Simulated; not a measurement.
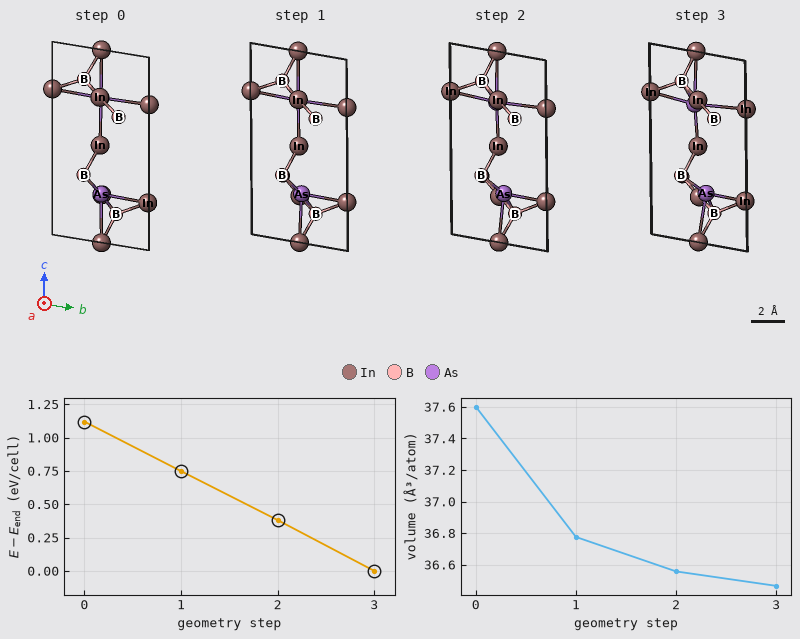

Frames of a relaxation of solid In3B2As (a generated structure, set up in P1) (coarse preliminary run), marked on the history of the run. A ball-and-stick model of the cell of the calculation, seen along the a axis.

Level of theory: DFT PBE, scalar-relativistic, plane waves, PAW. (plane-wave cutoff 420 eV; k-point mesh 4 × 4 × 4; occupations gaussian; smearing width 0.2 eV; no spin polarisation; cell and atoms relaxed; force threshold 0.025 eV/Å; at most 60 steps)

### Describe the path.

The run was cut off at its time limit before the relaxation converged, so the last structure is only a point on the way. The atom that moves furthest relative to the cell is an As atom (0.54 Å roughly along [3 3 1]). By element the largest moves are As 0.54 Å, In 0.22 Å, B 0.13 Å. The drawn cell changes as follows: a 6.237 → 6.207 Å (−0.5 %), b 6.266 → 6.239 Å (−0.4 %), c 12.467 → 12.302 Å (−1.3 %), α 95.2° → 96.6°, β 105.5° → 104.6°, γ 103.1° → 104.7°; the volume changes by −3.0 %. Some distances before and after: As–In 3.097 → 3.606 Å, As–In 3.141 → 2.685 Å, As–In 3.232 → 3.628 Å, As–In 3.035 → 2.642 Å. Among the angles between lasting bonds that change: B–As–B 176.2° → 149.0°, In–B–As 89.1° → 111.1°, In–As–B 135.3° → 155.3°. The space group stays P1 (No. 1). Over 3 geometry steps the energy falls by 1.120 eV per cell of the calculation. The largest force component goes from 1.1 to 0.96 eV/Å. Pressure: −0.81 GPa at the start and 0.83 GPa at the end. The run took 6.6 min on 1 thread of Intel(R) Xeon(R) Platinum 8488C (Sapphire Rapids) (shared host), peak memory 1.2 GiB. From step 0 to 1: an As atom moves most (0.16 Å), volume −2.2 %, energy −0.371 eV per cell of the calculation. From step 1 to 2: an As atom moves most (0.19 Å), volume −0.6 %, energy −0.367 eV per cell of the calculation. From step 2 to 3: an As atom moves most (0.19 Å), volume −0.3 %, energy −0.381 eV per cell of the calculation.

```
step  E − E(0), meV/atom  largest force component, eV/Å  pressure, GPa  volume, Å³/atom
   0                0.00                         1.0933          -0.81           37.601
   1              -30.95                         0.9781           0.09           36.776
   2              -61.56                         1.0939           0.48           36.558
   3              -93.32                         0.9649           0.83           36.466
```
